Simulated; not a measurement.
## Sb: single-point calculation

System: Sb (R-3m, 2 atoms in the cell).
Method: DFT, r2SCAN, plane waves, PAW, spin-orbit coupling.

The structure was built on a prototype by a generator; it need not be a known phase. The run did not end well. Figures and captions count atoms from 1; the log counts them from 0 in places.

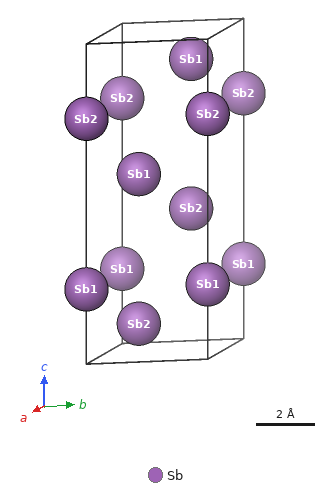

**Figure 1.** The structure (spheres-only view of the cell 3 times as large as that of the calculation, set on its symmetry axes, seen slightly off an axis; atoms are numbered from 1 in the order of the input).

### Outcome

- outcome: stopped at the time limit
- space group (tolerance 0.01 Å): R-3m (166)
- hardware: 4 threads of Intel Xeon @ 2.50GHz (Skylake/Cascade Lake), 64 GiB of memory available, shared host
- wall time: 2 min (CPU time 8.1 min)
- peak memory: 2.6 GiB

Settings chosen away from the usual ones: crystal.symmetry = {"detect": false}, scf.eigensolver.kind = "davidson", scf.n_extra_bands = 32. The run was cut off by its time limit, so the output is incomplete. The program warns: cancelled by the caller after 4 completed SCF iterations.

### Input
```yaml
crystal:
  lattice:
    - [2.156492113097, 1.245051302002, 3.7499488168]
    - [-2.156492113097, 1.245051302002, 3.7499488168]
    - [0.0, -2.490102604004, 3.7499488168]
  atoms:
    - { symbol: Sb, position: [0.2336185135, 0.2336185135, 0.2336185135] }
    - { symbol: Sb, position: [0.7663814865, 0.7663814865, 0.7663814865] }
  symmetry: { detect: false }
basis:
  ecutwfc: 500
  ecutrho_ratio: 4
kpoints:
  mp_grid: { grid: [8, 8, 8] }
hamiltonian:
  xc: r2scan
scf:
  occupations: { method: gaussian, width: 0.05 }
  eigensolver: { kind: davidson }
  n_extra_bands: 32
output:
  forces: true
  stress: true
magnetization:
  noncollinear: true
  spin_orbit: true
```

Run as:
```bash
dft run input.yaml --threads 4 --pin off --max-ram 9216MiB --backend cpu --events-out ev --progress --plain --runs-dir out
```

### Output
```
scf.n_extra_bands = 32 over 30 filled bands (N_el = 30.0): the run solves 62 bands
Engine: dft, x86_64-unknown-linux-gnu
Pseudopotentials: kind: paw_fr
Pseudopotential: Sb, paw_fr, valence charge 15, recommended cutoff 500 eV (meta_gga), Sb.paw#standard-fr
Functional definition: r2SCAN
  parameter k0 = 0.174
  parameter k1 = 0.065
  parameter a1 = 4.9479
  exchange = r2scan_x(k0 = k0, k1 = k1, a1 = a1)
  correlation = r2scan_c
non-collinear run that drives no moment, with spin-orbit: no starting moment large enough to seed its density (crystal.atoms[].spin), no starting occupations that ask for one, no magnetisation constraint and no magnetic field, so the semilocal B_xc is pinned to zero
Crystal: 2 atoms, lattice volume = 60.410 Å³
Basis set: ecut = 500 eV, 1525 PW (Γ), exchange–correlation on 144×144×144 points (64 copies of the dense FFT grid, shifted against one another)
Bands: 62, of which v1, the nominal top of the filled ones, is band 30 counted from 1 (29 counted from 0)
Symmetry: 1 space group operations
k-points: 512
Projection manifold: j_resolved (fully-relativistic pseudo-atomic orbitals)
Non-local potential: Sb, projectors of the file, l = 0: 2, l = 1: 4, l = 2: 4, l = 3: 4
PAW form: soft (Blöchl's): semilocal exchange-correlation on the pseudo side does not see the compensation charge
PAW frozen core: Sb, regenerated for the run's functional (the file was generated under x = pbe(κ = 0.804, μ = 0.2195149727645171), c = pbe(β = 0.06672455060314922))
PAW one-centre angular grid: Sb, 590 points (default); XC on 224 Gauss nodes
Initial density: superposition of atomic densities (chi_scale 0.1, normalization cell)
Initial wavefunctions: pseudopotential atomic-orbital guess
Functional: x = r2scan, c = r2scan; τ floored in thin density (d = 2e-4 eV/Å³)
iter 1 solved again at ethr=3.85e-4 eV; its pass at ethr=1.00e-1 eV (dr2=1.15e-1 eV) is discarded
SCF iter   1: F=—  HF=-12976.586486 eV  |F-HF|=—  |Δ(HF+E_count)|=         —  Δρ=1.66e-2  dr2=1.15e-1  dr2_τ=3.96e-4  dr2_m=1.25e-10 (ungated)  ethr=3.85e-4  |M|=1.27e-7 ∫|m|=3.55e-5 μB  |m|>n=0.0e0 m-floor=0.0e0 τ_xc=0.0e0  β_m=0.30  ⟨swp⟩=6.0  Hψ=211842  notcnv=1  reapply=2
preconditioner: auto → none  [insulator: Δε(μ)=0.075 eV  Ē_g=16.971 eV  σ=0.050 eV  W_gap=0.59  n_scr=14 (ndim 8)  ℏωp=15.1 eV  f_vac=0.000  D(μ)=0.31/eV (n_scr^D=0)  ε∞_Penn≈1.8]
SCF iter   2: F=—  HF=-12976.631640 eV  |F-HF|=—  |Δ(HF+E_count)|=   4.52e-2  Δρ=1.23e-2  dr2=6.04e-2  dr2_τ=1.87e-4  dr2_m=1.87e-11 (ungated)  ethr=3.84e-4  |M|=2.57e-8 ∫|m|=1.50e-5 μB  |m|>n=0.0e0 m-floor=0.0e0 τ_xc=0.0e0  β_m=0.65  ⟨swp⟩=2.4  Hψ=63893  notcnv=0  defer=2
iter 3 solved again at ethr=2.66e-6 eV; its pass at ethr=2.01e-4 eV (dr2=7.98e-4 eV) is discarded
SCF iter   3: F=—  HF=-12976.651734 eV  |F-HF|=—  |Δ(HF+E_count)|=   2.01e-2  Δρ=1.38e-3  dr2=1.06e-3  dr2_τ=1.90e-5  dr2_m=1.74e-10 (ungated)  ethr=2.66e-6  |M|=5.71e-9 ∫|m|=3.89e-6 μB  |m|>n=0.0e0 m-floor=0.0e0 τ_xc=0.0e0  β_m=0.58  ⟨swp⟩=4.0  Hψ=137399  notcnv=0  defer=75
eigensolver tolerance schedule calibrated: the retry pair's looser diagonalisation under-reported the residual by θ = 0.25 (0.13/decade); ethr = c·dr2/N_el runs at the constant in force after the calibration composes with the one it found (an armed cap, an earlier calibration), c = 5.7e-2
SCF iter   4: F=—  HF=-12976.651359 eV  |F-HF|=—  |Δ(HF+E_count)|=   3.74e-4  Δρ=2.94e-4  dr2=3.30e-5  dr2_τ=4.40e-7  dr2_m=4.86e-11 (ungated)  ethr=2.02e-6  |M|=4.30e-9 ∫|m|=1.84e-6 μB  |m|>n=0.0e0 m-floor=0.0e0 τ_xc=0.0e0  β_m=0.63  ⟨swp⟩=3.1  Hψ=59104  notcnv=0  defer=50
```

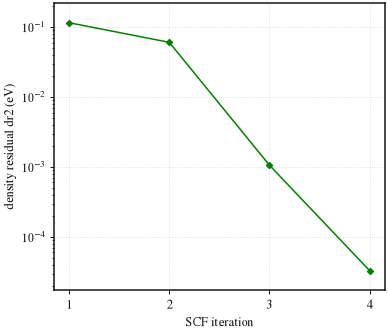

**Figure 2.** Convergence of the self-consistent field: density residual dr2 against the SCF iteration. The run ended after 4 iterations.

```
Error: SIGTERM received: cancelled by the caller after 4 completed SCF iterations
```
